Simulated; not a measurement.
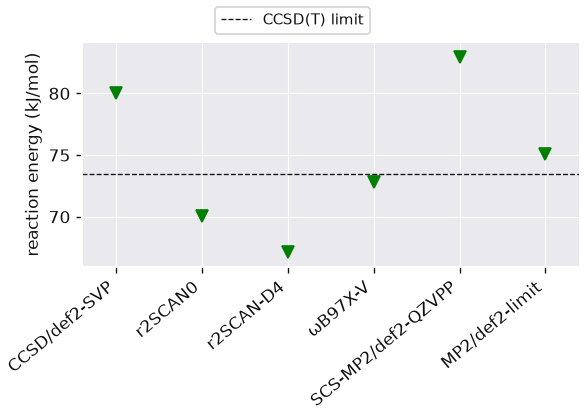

Electronic reaction energy of GeSiH₃OF ([F][Ge][O][SiH3]) [singlet] + AsH₃O (O[AsH2]) → SiAsH₅O (O[AsH][SiH3]) + GeHOF ([OH][Ge][F]) [singlet] (SMILES in brackets) at several levels (functionals in def2-TZVPP unless a basis is named), isolated molecules at PBE0-D4 triple-zeta geometries, minima by their frequencies, no zero-point or thermal terms. The line is frozen-core CCSD(T) at the basis limit (MP2 extrapolated from triple and quadruple zeta, plus CCSD(T) less MP2 in a smaller set). No dispersion term is added to r2SCAN0. The distance of CCSD/def2-SVP and SCS-MP2/def2-QZVPP to the limit includes basis error.

> What range do the values span, the line included?

From 67.2 kJ/mol (r2SCAN-D4) to 82.9 kJ/mol (SCS-MP2/def2-QZVPP).

> Give the values.

```tsv
level	kJ/mol	less CCSD(T) limit
CCSD/def2-SVP	80.0	6.6
r2SCAN0	70.1	−3.3
r2SCAN-D4	67.2	−6.3
ωB97X-V	72.9	−0.6
SCS-MP2/def2-QZVPP	82.9	9.5
MP2/def2-limit	75.1	1.7
CCSD(T) limit	73.4	0.0
```

Known limits of this run: no scalar relativity up to krypton; outer-core shells are correlated without core-valence functions, which makes the correlated values less sure; one conformer of each flexible molecule.
